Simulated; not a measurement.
# C$_{2}$H$_{7}$BSi (charge +1, doublet): what the fields show

```xyz
11

C    -0.9999   -2.4539   -1.4255
C     0.5529   -0.3438   -2.8456
B    -0.1511   -1.4604   -2.1617
Si    1.9477   -1.5656   -3.3315
H    -1.2827   -3.2895   -2.0939
H    -0.4293   -2.8986   -0.5876
H    -1.9181   -1.9853   -1.0263
H     0.0144    0.0685   -3.7185
H     0.8961    0.4619   -2.1711
H     3.1542   -1.5695   -2.4847
H     1.8963   -2.1254   -4.6940
```

Geometry: B3LYP-D3(BJ)/def2-SVP.

All numbers below come from isolated molecule in a Gaussian basis; Kohn-Sham density functional theory, functional PBE0.

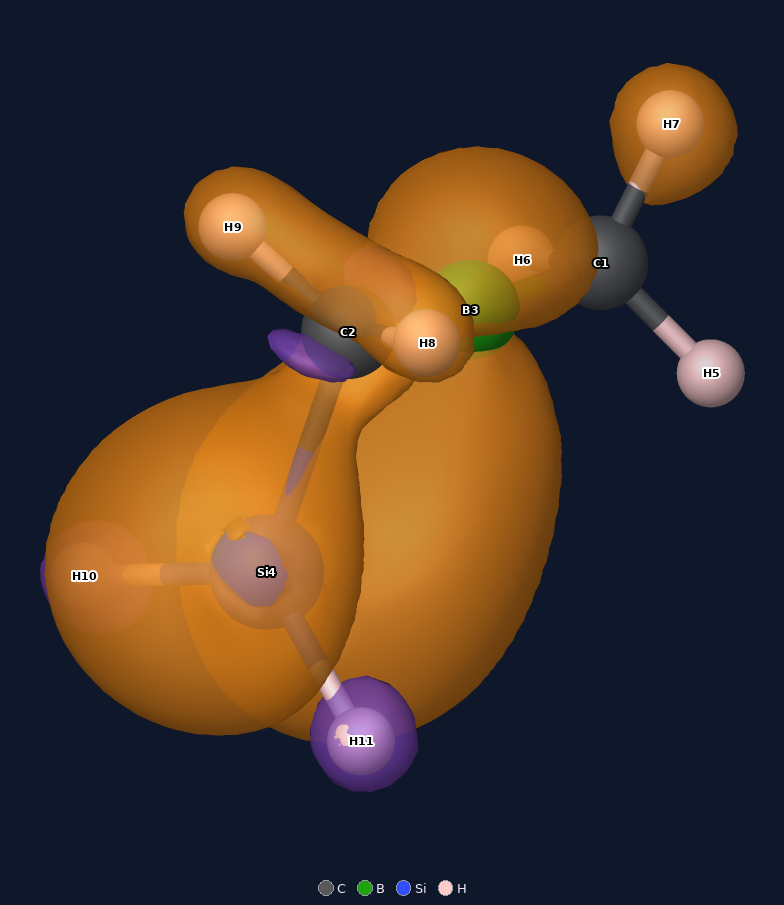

Figure 1. Isosurfaces of the spin density (α minus β) at +0.015 (orange) and −0.015 e/Å³ (purple), seen at an oblique angle.

Where is the unpaired spin?

The unpaired spin (1 electron) lies mostly on Si4 (about 0.6), B3 (about 0.2) and C2 (about 0.1), in electrons by Hirshfeld's partition.

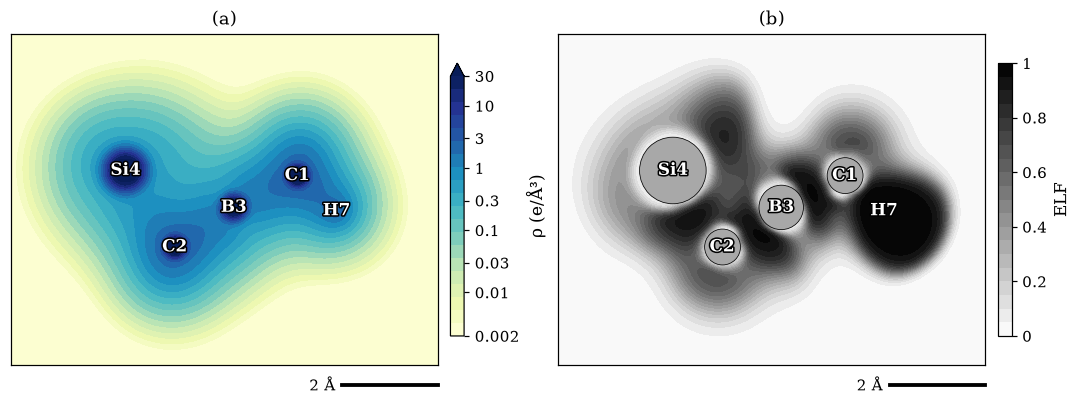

Figure 2. (a) total electron density; (b) electron localisation function on the plane of atoms B3, C2 and Si4. Grey discs cover the atomic cores in the ELF map.

What do the fields say about this system?

The section cuts through C, B, Si and H sites. C–B (1.49 Å): ρ at the midpoint is about 1.6 e/Å³; the ELF peaks at about 0.95 between the atoms; a covalent bond. C–Si (1.92 Å): ρ is about 0.83 e/Å³ halfway; the ELF peaks at about 0.90 between the atoms: a covalent bond. C–H (1.11 Å): ρ is about 1.9 e/Å³ halfway; the ELF climbs to about 1 towards the hydrogen, as it does in any bond to H; a covalent bond by its length.

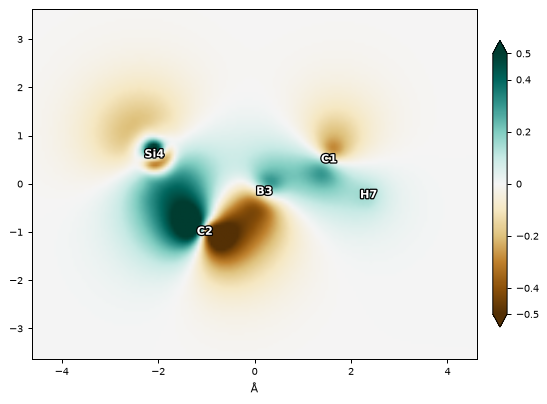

Figure 3. The HOMO−1 (α) on the plane of atoms B3, C2 and Si4 (values in Å⁻³ᐟ²; the overall sign is arbitrary).

Describe this orbital and give its energy.

It lies mainly on C2 (about 35 %), Si4 (about 25 %) and B3 (about 15 %). Its energy is −14.91 eV.

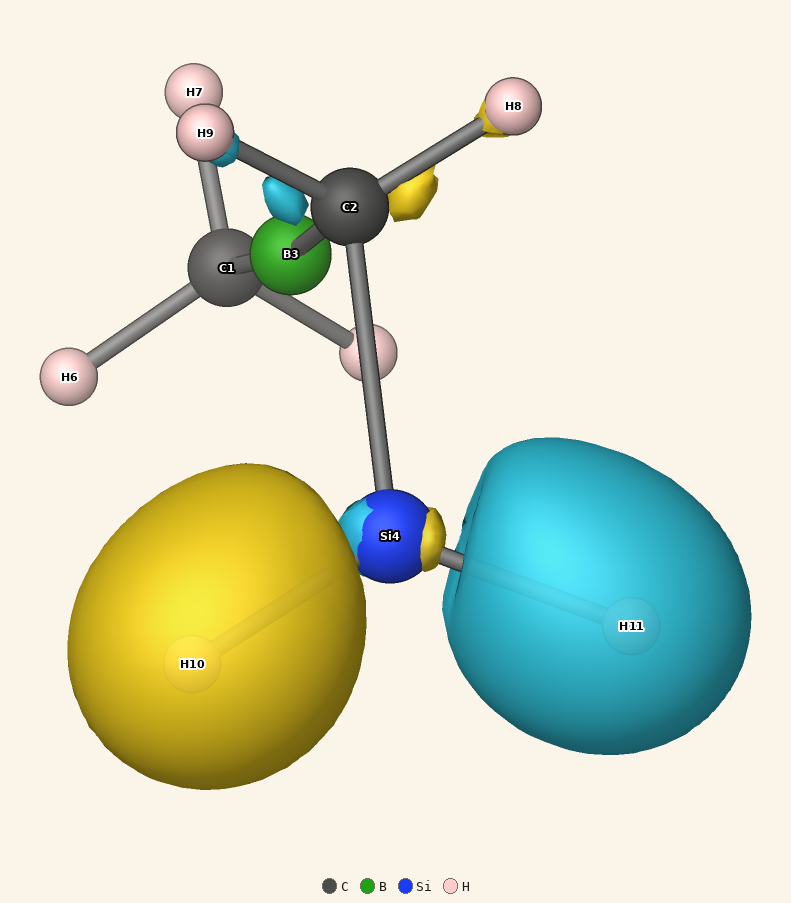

Figure 4. The HOMO−1 (β) at ±0.2 Å⁻³ᐟ² (yellow and cyan are the two phases), seen at an oblique angle.

Where does this orbital lie, and at what energy?

By Hirshfeld shares it lies mainly on Si4 (about 40 %), H10 (about 25 %) and H11 (about 25 %). Its energy is −15.24 eV.

The run behind this (11 atoms in its input) took 13 s on 2 threads of Arm Neoverse V1. The command was `dft run input.yaml --threads 2 --pin off --max-ram 4350MiB --events-out events.jsonl --progress --plain --runs-dir runs`. The host was shared with other jobs. The program was a development build.
